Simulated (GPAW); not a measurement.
**Ballistic transport through ethene-1,2-dithiol between two Al chains, cheap and dear**

Aim: T(E), conductance and thermopower of ethene-1,2-dithiol between two Al chains, and what cheaper settings cost in accuracy.

Program: GPAW 26.7.0. Level of theory: GPAW LCAO, PAW setups; Landauer transmission from Green's functions with principal layers (ASE), zero bias. Results are calculated unless marked as measured.

### Step 1. Set-up

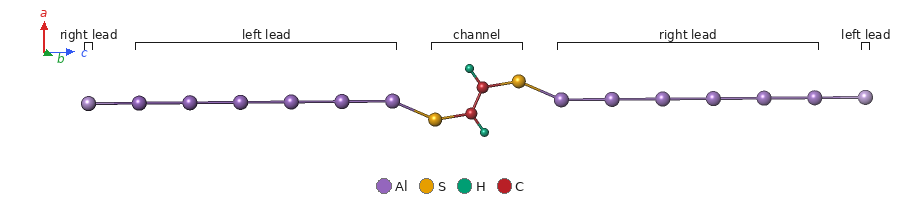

Start, viewed from the side, with the c axis across the page; aluminium purple, sulfur orange, hydrogen teal, carbon red. Some periodic images of atoms are drawn too.

The cell holds 18 atoms: 12 Al, 2 S, 2 H and 2 C. Cell: a = 9.504 Å, b = 9.000 Å, c = 34.390 Å, α = 90.0°, β = 90.0°, γ = 90.0°. Regions: left lead, 6 atoms (6 Al); channel, 6 atoms (2 S, 2 H and 2 C); right lead, 6 atoms (6 Al). Vacuum lies along a and b. The structure is stacked along c, and the current runs across the ab planes.

### Step 2. GPAW, dzp

Localised orbitals split the wire into layers that couple to their neighbours alone, which is what the Green's function method needs; double zeta with polarisation is the usual level for numbers.

The input, run.py:

```python
import json
import numpy as np
from ase import Atoms
from ase.transport.calculators import TransportCalculator
from gpaw import GPAW, FermiDirac
from gpaw.lcao.tools import get_lcao_hamiltonian
from scipy.linalg import eigh

# The junction with lead layers at both ends, along the third cell vector
device = Atoms(
    ['Al', 'Al', 'Al', 'Al', 'Al', 'Al', 'S', 'H', 'C', 'C', 'H', 'S', 'Al', 'Al', 'Al', 'Al', 'Al', 'Al'],
    positions=[
        [4.75206, 4.50000, 1.20000],
        [4.75206, 4.50000, 3.60000],
        [4.75206, 4.50000, 6.00000],
        [4.75206, 4.50000, 8.40000],
        [4.75206, 4.50000, 10.80000],
        [4.75206, 4.50000, 13.20000],
        [3.87015, 4.50000, 15.21550],
        [6.25412, 4.50000, 16.84200],
        [4.13935, 4.50000, 16.92534],
        [5.36477, 4.50000, 17.46496],
        [3.25000, 4.50000, 17.54830],
        [5.63398, 4.50000, 19.17481],
        [4.75206, 4.50000, 21.19030],
        [4.75206, 4.50000, 23.59030],
        [4.75206, 4.50000, 25.99030],
        [4.75206, 4.50000, 28.39030],
        [4.75206, 4.50000, 30.79030],
        [4.75206, 4.50000, 33.19030]],
    cell=[[9.50412, 0.0, 0.0], [0.0, 9.0, 0.0], [0.0, 0.0, 34.3903]],
    pbc=True)

# One principal layer of the lead: the first 4 atoms of the device
lead = Atoms(
    ['Al', 'Al', 'Al', 'Al'],
    positions=[
        [4.75206, 4.50000, 1.20000],
        [4.75206, 4.50000, 3.60000],
        [4.75206, 4.50000, 6.00000],
        [4.75206, 4.50000, 8.40000]],
    cell=[[9.50412, 0.0, 0.0], [0.0, 9.0, 0.0], [0.0, 0.0, 9.6]],
    pbc=True)

settings = dict(mode='lcao', basis='dzp', xc='PBE', h=0.2,
                occupations=FermiDirac(0.1), maxiter=250,
                mixer=dict(beta=0.1, nmaxold=8, weight=100.0),
                convergence=dict(density=0.0001))
energies = np.arange(-2, 2 + 1e-9, 0.05)
eta = 0.0001
n1, n2 = 1, 1
# k and -k transmit alike, so half of the mesh across the current serves
mesh = [(i, j) for i in range(n1) for j in range(n2) if (i, j) <= (-i % n1, -j % n2)]
weights = np.array([1 if (i, j) == (-i % n1, -j % n2) else 2 for i, j in mesh]) / (n1 * n2)

# [... helper functions left out ...]
fermi_lead = ground_state(lead, (1, 1, 12), 'lead.txt')
fermi_device = ground_state(device, (1, 1, 3), 'device.txt')
# [... loop over the mesh left out, but for ...]
        # Shift the lead onto the potential of the device's first layer
        shift = ((H[:, 0, 0] - H0[:, 0, 0]) / S0[0, 0]).real.mean()
# [...]
kT = 8.617333e-5 * 77
bias = [0.1, 0.2, 0.5, 1.0, 1.5, 2.0]
# [... integrals and printing left out ...]
```

Run with:

```sh
$ OMP_NUM_THREADS=1 OPENBLAS_NUM_THREADS=1 python run.py
```

What it wrote:

```text
basis functions: device 218, principal layer 52
Fermi level: lead -3.1830 eV, device -3.0219 eV; lead shifted by -0.0096 eV
largest coupling past the next layer 1.29e-15 eV, largest misfit of the first layer 0.056 eV
  E-E_F (eV)   T (one spin)  channels
    -2.000    8.4600e-04    1.0000
    -1.950    7.0798e-04    1.0000
    -1.900    5.8826e-04    1.0000
    -1.850    4.8488e-04    1.0000
    -1.800    3.9600e-04    1.0000
    -1.750    3.1989e-04    1.0000
    -1.700    2.5498e-04    1.0000
    -1.650    1.9987e-04    1.0000
    -1.600    1.5327e-04    1.0000
    -1.550    1.1408e-04    1.0000
    -1.500    8.1284e-05    1.0000
    -1.450    5.4017e-05    1.0000
    -1.400    3.1511e-05    1.0000
    -1.350    1.3094e-05    1.0000
    -1.300    4.7971e-11    0.0000
    -1.250    1.2322e-12    0.0000
[...]
1.650    6.2510e-01    3.0000
     1.700    6.5642e-01    3.0000
     1.750    6.8938e-01    3.0000
     1.800    7.2380e-01    3.0000
     1.850    7.5941e-01    3.0000
     1.900    7.9586e-01    3.0000
     1.950    8.3273e-01    3.0000
     2.000    8.6950e-01    3.0000
conductance at 77 K: 0.42276 G0 a cell; thermopower 0.1259 uV/K
current from the zero-bias T(E) at 0.1 V: 3.2559 uA
current from the zero-bias T(E) at 0.2 V: 6.4106 uA
current from the zero-bias T(E) at 0.5 V: 14.595 uA
current from the zero-bias T(E) at 1.0 V: 22.402 uA
current from the zero-bias T(E) at 1.5 V: 33.113 uA
current from the zero-bias T(E) at 2.0 V: 40.047 uA
```

Wall time 70 s (1 thread of Intel Xeon Platinum 8559C (Emerald Rapids), shared host); peak memory 1.2 GiB.

This step gave:

* conductance: 0.4228 G₀
* largest coupling past the next principal layer: 1.29e-15 eV
* largest misfit of the first principal layer: 0.05607 eV
* shift that aligns the lead: -0.009553 eV
* basis functions of the junction: 218
* basis functions of a principal layer: 52
* transmission at the Fermi level (one spin): 0.4240
* open channels of the lead at the Fermi level (one spin): 2

One spin. The transmission, zone mean by energy, zero at the Fermi level:

```
energy (eV)  transmission, zone mean
    -2.0000                   8.5e-4
    -1.7500                   3.2e-4
    -1.5000                   8.1e-5
    -1.2500                  1.2e-12
    -1.0000                        0
    -0.7500                        0
    -0.5000                  5.6e-12
    -0.2500                    0.284
     0.0000                    0.424
     0.2500                    0.325
     0.5000                    0.236
     0.6000                    0.911
     0.7500                    0.371
     1.0000                    0.370
     1.2500                    0.439
     1.5000                    0.542
     1.7500                    0.689
     2.0000                    0.870
```

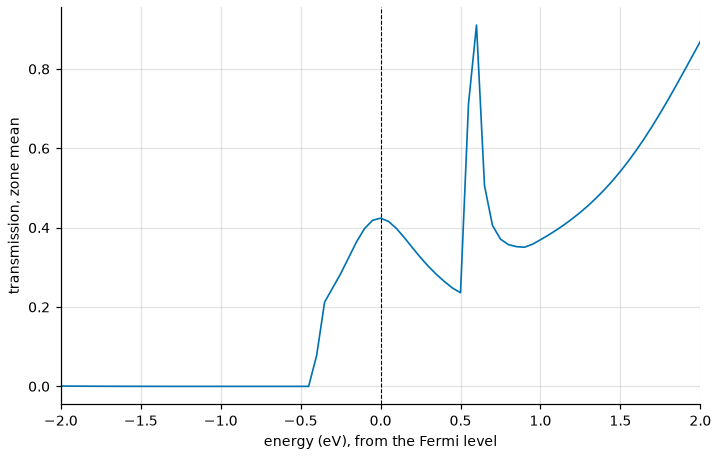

Transmission, zone mean against energy.

Crossings of the lead's bands, unfolded to its shortest repeat. Table of open channels, zone mean by energy, zero at the Fermi level:

```
energy (eV)  open channels, zone mean
     -2.000                         1
     -1.800                         1
     -1.600                         1
     -1.400                         1
     -1.200                         0
     -1.000                         0
     -0.800                         0
     -0.600                         0
     -0.400                         2
     -0.200                         2
      0.000                         2
      0.200                         2
      0.400                         2
      0.600                         2
      0.800                         2
      1.000                         3
      1.200                         3
      1.400                         3
      1.600                         3
      1.800                         3
      2.000                         3
```

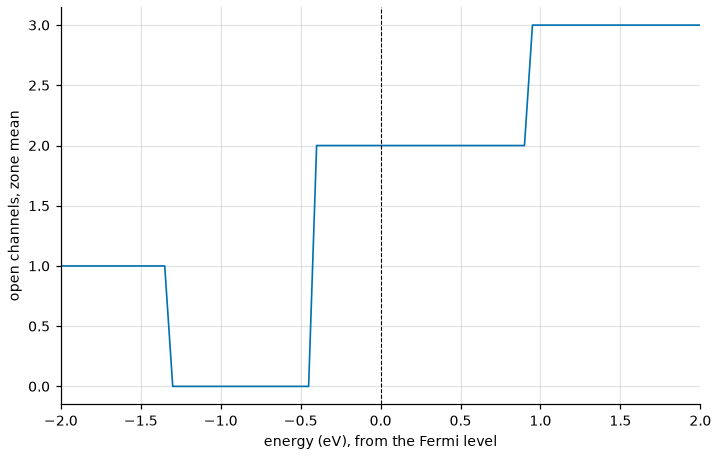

Open channels, zone mean, plotted against energy.

Not self-consistent under bias; the bias window is split evenly. The current through one cell, from the zero-bias transmission by bias:

```
bias (V)  current through one cell, from the zero-bias transmission (μA)
   0.100                                                            3.26
   0.200                                                            6.41
   0.500                                                            14.6
   1.000                                                            22.4
   1.500                                                            33.1
   2.000                                                            40.0
```

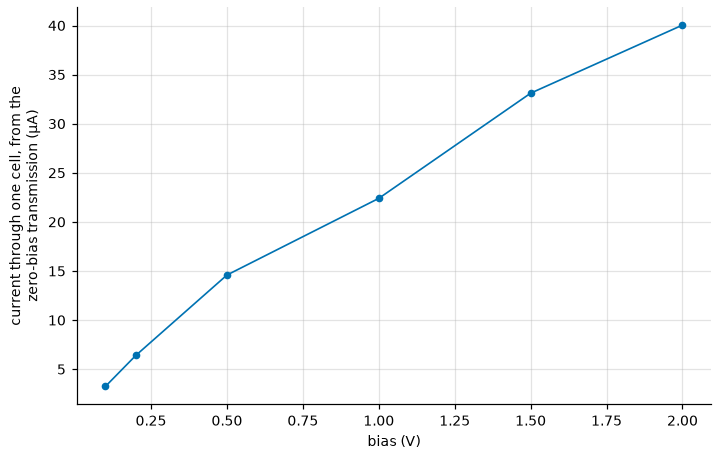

Current through one cell, from the zero-bias transmission against bias.

Transmission of the three most open eigenchannels against energy, zero at the Fermi level:

```
energy (eV)  channel 1  channel 2  channel 3
     -2.000     8.5e-4          0          0
     -1.500     8.1e-5          0          0
     -1.000          0          0          0
     -0.500    4.1e-12    1.5e-12          0
      0.000      0.320      0.104          0
      0.500      0.227    0.00917    9.1e-10
      1.000      0.276     0.0938     2.1e-4
      1.500      0.443     0.0980     9.7e-4
      2.000      0.773     0.0946    0.00176
```

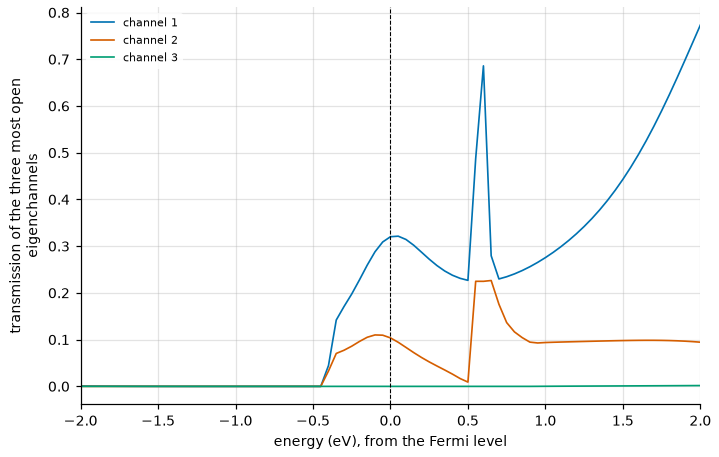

Transmission of the three most open eigenchannels against energy.

Couplings past the next layer reach 1.3e-15 eV, small enough to drop; the matrix elements of the cell's first layer differ from the bulk lead's by up to 0.056 eV. That layer keeps its own values in the calculation, and only beyond it is the lead taken as perfect. The Fermi levels of lead and junction count from different zeros of potential, one for each periodic cell; with both set to zero, the small remaining shift is what aligns them. By hand: G = 0.4228 × 77.48 μS = 32.8 μS, a resistance of 30.5 kΩ; at 0.1 V a linear junction would pass 3.28 μA, and the integral over the bias window gives 3.26 μA.

### Step 3. Single-zeta polarised basis

One radial function a shell plus polarisation makes the matrices smaller; the question is what that costs.

run.py, as its differences from that of step 2:

```diff
@@ -44,3 +44,3 @@
 
-settings = dict(mode='lcao', basis='dzp', xc='PBE', h=0.2,
+settings = dict(mode='lcao', basis='szp(dzp)', xc='PBE', h=0.2,
                 occupations=FermiDirac(0.1), maxiter=250,
```

What it wrote:

```text
basis functions: device 152, principal layer 36
Fermi level: lead -3.6451 eV, device -3.5193 eV; lead shifted by -0.0125 eV
largest coupling past the next layer 1.40e-15 eV, largest misfit of the first layer 0.057 eV
  E-E_F (eV)   T (one spin)  channels
    -2.000    1.5123e-03    1.0000
    -1.950    1.2708e-03    1.0000
    -1.900    1.0595e-03    1.0000
    -1.850    8.7485e-04    1.0000
    -1.800    7.1392e-04    1.0000
    -1.750    5.7387e-04    1.0000
    -1.700    4.5219e-04    1.0000
    -1.650    3.4664e-04    1.0000
    -1.600    2.5526e-04    1.0000
    -1.550    1.7628e-04    1.0000
    -1.500    1.0818e-04    1.0000
    -1.450    4.9611e-05    1.0000
    -1.400    3.0488e-09    0.0000
    -1.350    6.3368e-12    0.0000
    -1.300    1.4546e-12    0.0000
    -1.250    5.4494e-13    0.0000
[...]
1.650    9.4769e-01    3.0000
     1.700    9.8966e-01    3.0000
     1.750    1.0291e+00    3.0000
     1.800    1.0650e+00    3.0000
     1.850    1.0961e+00    3.0000
     1.900    1.1215e+00    3.0000
     1.950    1.1404e+00    3.0000
     2.000    1.1520e+00    3.0000
conductance at 77 K: 0.45081 G0 a cell; thermopower -0.333 uV/K
current from the zero-bias T(E) at 0.1 V: 3.4697 uA
current from the zero-bias T(E) at 0.2 V: 6.8229 uA
current from the zero-bias T(E) at 0.5 V: 15.508 uA
current from the zero-bias T(E) at 1.0 V: 26.57 uA
current from the zero-bias T(E) at 1.5 V: 34.669 uA
current from the zero-bias T(E) at 2.0 V: 43.203 uA
```

Run time: 57 s. Hardware: 1 thread; peak memory 1.2 GiB.

This step gave:

```yaml
conductance: 0.4508 G₀
largest_coupling_past_the_next_principal_layer: 1.40e-15 eV
largest_misfit_of_the_first_principal_layer: 0.05724 eV
shift_that_aligns_the_lead: -0.01254 eV
basis_functions_of_the_junction: 152
basis_functions_of_a_principal_layer: 36
transmission_at_the_fermi_level_one_spin: 0.4523
```

One spin. The transmission, zone mean by energy, zero at the Fermi level:

```
energy (eV)  transmission, zone mean
    -2.0000                  0.00151
    -1.7500                   5.7e-4
    -1.5000                   1.1e-4
    -1.2500                        0
    -1.0000                        0
    -0.7500                        0
    -0.5000                        0
    -0.2500                    0.298
     0.0000                    0.452
     0.2500                    0.351
     0.4500                     1.19
     0.5000                    0.537
     0.7500                    0.396
     1.0000                    0.490
     1.2500                    0.627
     1.5000                    0.817
     1.7500                     1.03
     2.0000                     1.15
```

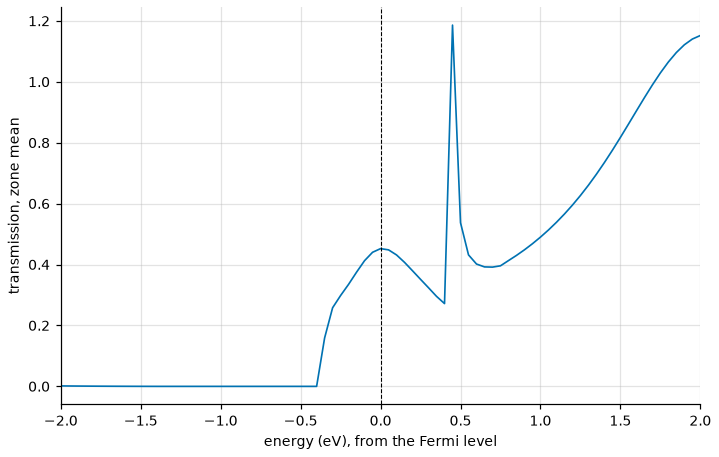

Transmission, zone mean against energy.

Crossings of the lead's bands, unfolded to its shortest repeat. Open channels, zone mean against energy, zero at the Fermi level:

```
energy (eV)  open channels, zone mean
     -2.000                         1
     -1.800                         1
     -1.600                         1
     -1.400                         0
     -1.200                         0
     -1.000                         0
     -0.800                         0
     -0.600                         0
     -0.400                         0
     -0.200                         2
      0.000                         2
      0.200                         2
      0.400                         2
      0.600                         2
      0.800                         3
      1.000                         3
      1.200                         3
      1.400                         3
      1.600                         3
      1.800                         3
      2.000                         3
```

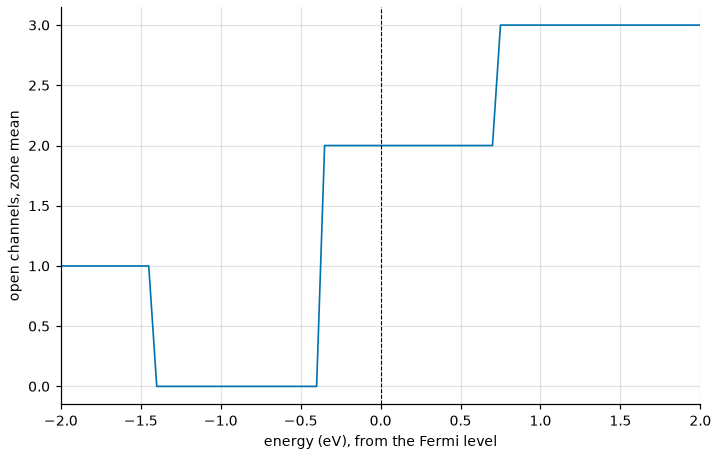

Open channels, zone mean, plotted against energy.

Not self-consistent under bias; the bias window is split evenly. Current through one cell, from the zero-bias transmission against bias:

```
bias (V)  current through one cell, from the zero-bias transmission (μA)
   0.100                                                            3.47
   0.200                                                            6.82
   0.500                                                            15.5
   1.000                                                            26.6
   1.500                                                            34.7
   2.000                                                            43.2
```

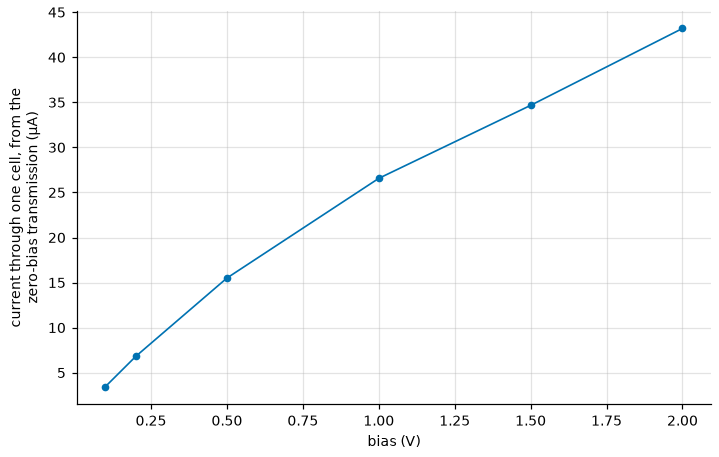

Current through one cell, from the zero-bias transmission, plotted against bias.

Transmission of the three most open eigenchannels against energy, zero at the Fermi level:

```
energy (eV)  channel 1  channel 2  channel 3
    -2.0000    0.00151          0          0
    -1.7500     5.7e-4          0          0
    -1.5000     1.1e-4          0          0
    -1.2500          0          0          0
    -1.0000          0          0          0
    -0.7500          0          0          0
    -0.5000          0          0          0
    -0.2500      0.207     0.0918          0
     0.0000      0.341      0.111          0
     0.2500      0.302     0.0498          0
     0.5000      0.271      0.267    2.1e-11
     0.7500      0.300     0.0954     7.5e-6
     1.0000      0.382      0.107     2.8e-4
     1.2500      0.508      0.118     5.8e-4
     1.5000      0.686      0.130     9.4e-4
     1.7500      0.885      0.143    0.00133
     2.0000      0.996      0.154    0.00176
```

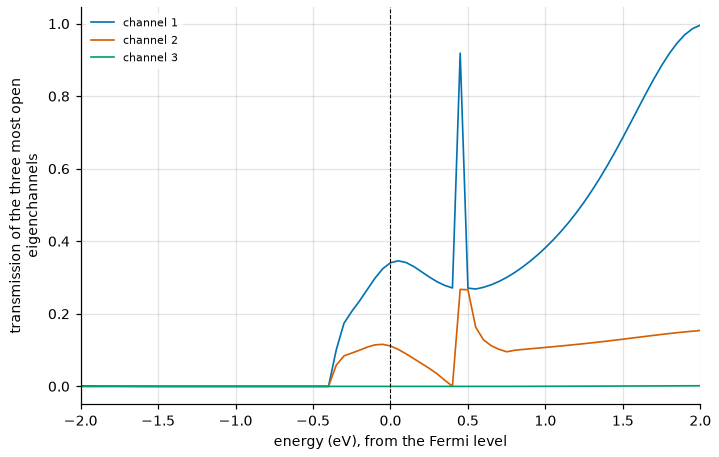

Transmission of the three most open eigenchannels, plotted against energy.

The conductance, 0.451 G₀, lies 6.6 % above that of the dzp run.

### Step 4. Minimal basis

One function for each valence shell of the setup, as for a first survey of a large system.

run.py, as its differences from that of step 3:

```diff
@@ -44,3 +44,3 @@
 
-settings = dict(mode='lcao', basis='szp(dzp)', xc='PBE', h=0.2,
+settings = dict(mode='lcao', basis='sz(dzp)', xc='PBE', h=0.2,
                 occupations=FermiDirac(0.1), maxiter=250,
```

What it wrote:

```text
basis functions: device 66, principal layer 16
Fermi level: lead -3.8952 eV, device -3.7427 eV; lead shifted by -0.0007 eV
largest coupling past the next layer 1.14e-15 eV, largest misfit of the first layer 0.061 eV
  E-E_F (eV)   T (one spin)  channels
    -2.000    3.2709e-04    1.0000
    -1.950    2.3450e-04    1.0000
    -1.900    1.5907e-04    1.0000
[...]
1.950    7.5769e-01    3.0000
     2.000    7.8746e-01    3.0000
conductance at 77 K: 0.46386 G0 a cell; thermopower 0.7835 uV/K
current from the zero-bias T(E) at 0.1 V: 3.5717 uA
current from the zero-bias T(E) at 0.2 V: 7.0267 uA
current from the zero-bias T(E) at 0.5 V: 15.822 uA
current from the zero-bias T(E) at 1.0 V: 29.949 uA
current from the zero-bias T(E) at 1.5 V: 36.68 uA
current from the zero-bias T(E) at 2.0 V: 43.652 uA
```

It took 39 s on 1 thread; peak memory 1.1 GiB.

This step gave:

- conductance: 0.4639 G₀
- largest coupling past the next principal layer: 1.14e-15 eV
- largest misfit of the first principal layer: 0.06107 eV
- shift that aligns the lead: -6.58e-4 eV
- basis functions of the junction: 66
- basis functions of a principal layer: 16
- transmission at the Fermi level (one spin): 0.4653

The conductance, 0.464 G₀, lies 10 % above that of the dzp run.

### Step 5. revPBE in the dzp basis: xc = "revPBE"

Back in the dzp basis, the functional changes from PBE to revPBE, to set the spread between functionals beside that between bases.

run.py, as its differences from that of step 4:

```diff
@@ -44,3 +44,3 @@
 
-settings = dict(mode='lcao', basis='sz(dzp)', xc='PBE', h=0.2,
+settings = dict(mode='lcao', basis='dzp', xc='revPBE', h=0.2,
                 occupations=FermiDirac(0.1), maxiter=250,
```

What it wrote:

```text
basis functions: device 218, principal layer 52
Fermi level: lead -3.1327 eV, device -2.9699 eV; lead shifted by -0.0087 eV
largest coupling past the next layer 9.93e-16 eV, largest misfit of the first layer 0.056 eV
  E-E_F (eV)   T (one spin)  channels
    -2.000    7.6774e-04    1.0000
    -1.950    6.4246e-04    1.0000
    -1.900    5.3370e-04    1.0000
[...]
1.950    8.0859e-01    3.0000
     2.000    8.4615e-01    3.0000
conductance at 77 K: 0.41259 G0 a cell; thermopower 0.2084 uV/K
current from the zero-bias T(E) at 0.1 V: 3.178 uA
current from the zero-bias T(E) at 0.2 V: 6.259 uA
current from the zero-bias T(E) at 0.5 V: 14.267 uA
current from the zero-bias T(E) at 1.0 V: 21.941 uA
current from the zero-bias T(E) at 1.5 V: 32.511 uA
current from the zero-bias T(E) at 2.0 V: 39.537 uA
```

Wall time 70 s (1 thread); peak memory 1.2 GiB.

This step gave:

```yaml
conductance: 0.4126 G₀
largest_coupling_past_the_next_principal_layer: 9.93e-16 eV
largest_misfit_of_the_first_principal_layer: 0.05611 eV
shift_that_aligns_the_lead: -0.008675 eV
basis_functions_of_the_junction: 218
basis_functions_of_a_principal_layer: 52
transmission_at_the_fermi_level_one_spin: 0.4138
```

The conductance, 0.413 G₀, lies 2.4 % below that of the dzp run.

### Step 6. All levels side by side

Times are for 1 thread of Intel Xeon Platinum 8559C (Emerald Rapids), shared host. Results by setting:

```
no.         run  conductance (G₀)  time  memory (GiB)
  1         dzp            0.4228  70 s           1.2
  2         szp            0.4508  57 s           1.2
  3          sz            0.4639  39 s           1.1
  4  dzp revPBE            0.4126  70 s           1.2
```

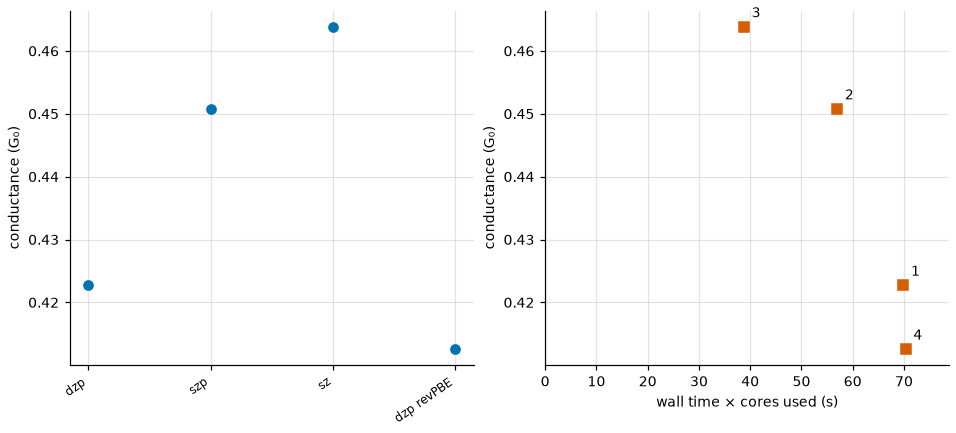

The series as plots; the last panel sets the first result against cost, with the runs numbered as in the table.

[end of part 1 of 2]

[Logs are printed without paths, hosts, clocks, repeated set-up lines and the standing remarks that a program may print on its own settings, such as how far it seeks lower states.]

[Hosts, paths, dates, database ids (printed as entryN), source tags and the programs' standing remarks are cut or masked in the printed files.]
